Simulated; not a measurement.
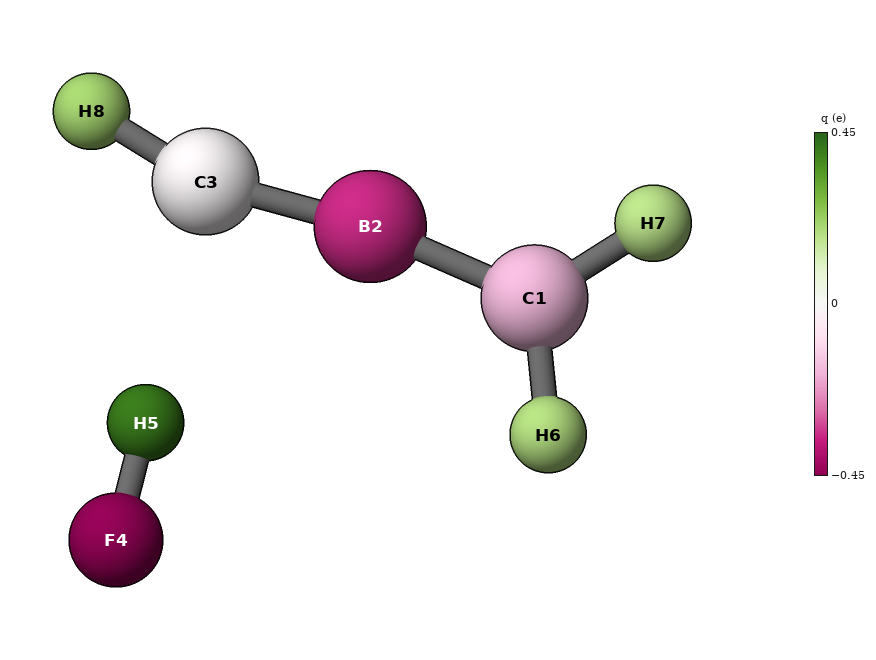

Atoms are coloured by their Mulliken charges. Computed geometry: PBE0-D4/def2-TZVP optimisation. No frequency run is at hand to confirm it as a minimum. Level of theory: RKS PBE0-D4/def2-TZVP.

### Which atom carries the highest charge (most positive or least negative)?

H5 (0.40 e).

### And the lowest?

F4 (−0.44 e).

Give the Mulliken charges atom by atom.

| atom | value (e) |
| --- | --- |
| C1 | −0.17 |
| B2 | −0.34 |
| C3 | −0.01 |
| F4 | −0.44 |
| H5 | 0.40 |
| H6 | 0.19 |
| H7 | 0.17 |
| H8 | 0.20 |

Mulliken values depend strongly on the basis set and can even reverse the polarity of a bond.

Timing: the PBE0-D4/def2-TZVP run behind this (8 atoms in its input) took 33 s of wall time on 2 threads of Arm Neoverse V1. The host was shared, and the program was a development build.
